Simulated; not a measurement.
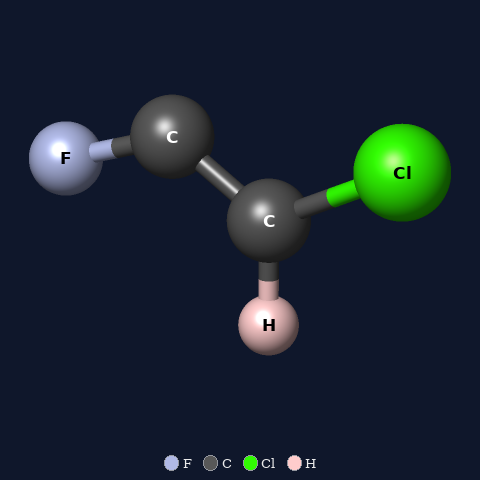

The picture shows a molecular structure as a ball-and-stick model.

The species is neutral and a spin doublet. Computed geometry: PBE0-D4/def2-TZVP optimisation. No frequency run is at hand to confirm it as a minimum.

What is the molecular formula?

C2HClF, 5 atoms: 2 carbon, 1 hydrogen, 1 chlorine and 1 fluorine.

Give the symmetry (Schoenflies symbol).

Cs.

How many sets of symmetry-equivalent atoms are there?

5: 1 F, 1 C, 1 C, 1 Cl, 1 H.

How many bonds of each kind are drawn?

1 C–F, 1 C–H, 1 C–C, 1 C–Cl. Sticks follow a distance rule.

More results for the same structure follow; atom numbers are the same in all pictures, views and colours differ.

Geometry

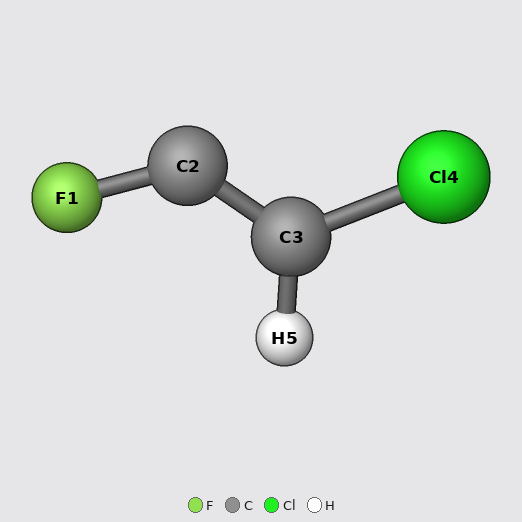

No frequency run is at hand to confirm it as a minimum.

Estimate the angles F1–C2–C3, C2–C3–Cl4, C2–C3–H5, Cl4–C3–H5.

```tsv
angle	degrees
F1–C2–C3	129.1
C2–C3–Cl4	122.3
C2–C3–H5	121.6
Cl4–C3–H5	116.1
```

Electronic properties

No frequency run is at hand to confirm it as a minimum. Method: UKS PBE0-D4/def2-TZVPP.

What is the HOMO energy (Kohn–Sham orbital)?

−7.45 eV.

Estimate the ⟨S²⟩ of the determinant.

0.767.

Dipole moment

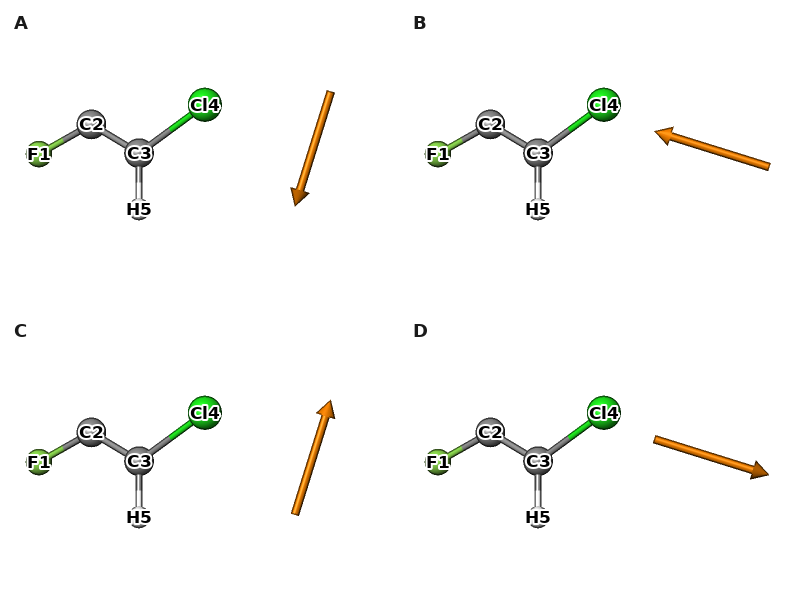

The same molecule four times, each with an arrow. No frequency run is at hand to confirm it as a minimum. Method: UKS PBE0-D4/def2-TZVP.

Which arrow points along the dipole moment, from the negative to the positive end?

A. The dipole moment is 0.94 D; it points from the side of Cl4 to the side of H5 (the outermost atoms at the two ends).

Charges

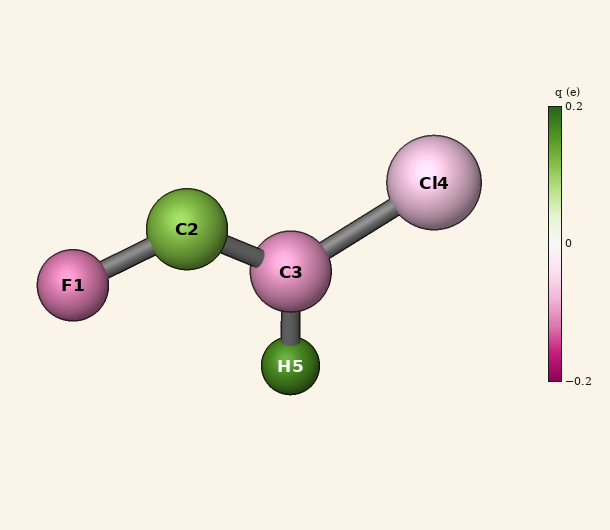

Atoms are coloured by their Mulliken charges. No frequency run is at hand to confirm it as a minimum. Method: UKS PBE0-D4/def2-TZVP.

Give the Mulliken charges atom by atom.

```json
{"atom": "F1", "value (e)": "−0.11"}
{"atom": "C2", "value (e)": "0.12"}
{"atom": "C3", "value (e)": "−0.10"}
{"atom": "Cl4", "value (e)": "−0.07"}
{"atom": "H5", "value (e)": "0.16"}
```

Mulliken values depend strongly on the basis set and can even reverse the polarity of a bond.

Wall-clock times with 5 atoms in the input: PBE0-D4/def2-TZVPP, 4.9 s; PBE0-D4/def2-TZVP, 32 s. They ran on 2 threads of Intel Xeon Platinum 8259CL. Launch command: `dft run in.yaml --threads 2 --pin off --events-out ev --progress --plain --max-ram 4352MiB`. The times give a sense of scale, and aren't a controlled comparison. The hosts were shared, and the program was a development build.
